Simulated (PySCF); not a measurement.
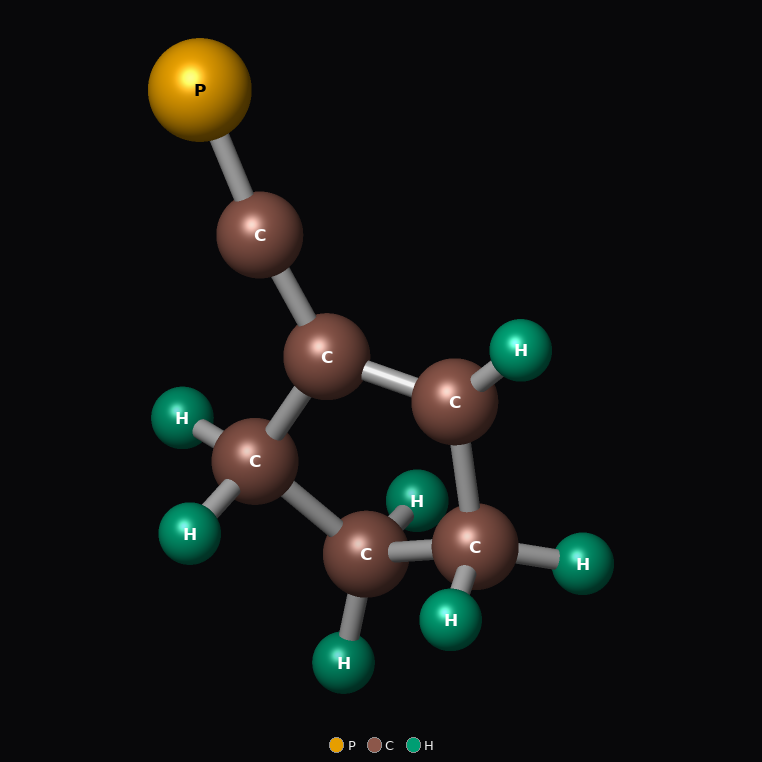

Geometry: a distorted geometry made from a computed GFN2-xTB structure, not a minimum. Level of theory: CAM-B3LYP/def2-SVPD, gas phase (PySCF 2.14.0). Excitations: vertical, linear response.

Predict the main results.

The species is C6H7P (`P#CC1=CCCC1`).
- dipole moment: 1.73 D
- HOMO energy (Kohn–Sham orbital): −7.67 eV
- LUMO energy (Kohn–Sham orbital): −0.75 eV
- HOMO–LUMO gap: 6.92 eV
- mean static polarisability: 101.1 bohr³
- lowest vertical singlet excitation: 3.82 eV
- its oscillator strength: 0.004
- brightest of the 5 lowest singlets: 5.74 eV
- its oscillator strength: 0.41

Run time: the TDDFT CAM-B3LYP/def2-SVPD run behind this (14 atoms in its input) needed 48 s of wall time on one thread of Intel Xeon Platinum 8488C, with a peak memory of 0.91 GiB. The host was shared with other jobs.
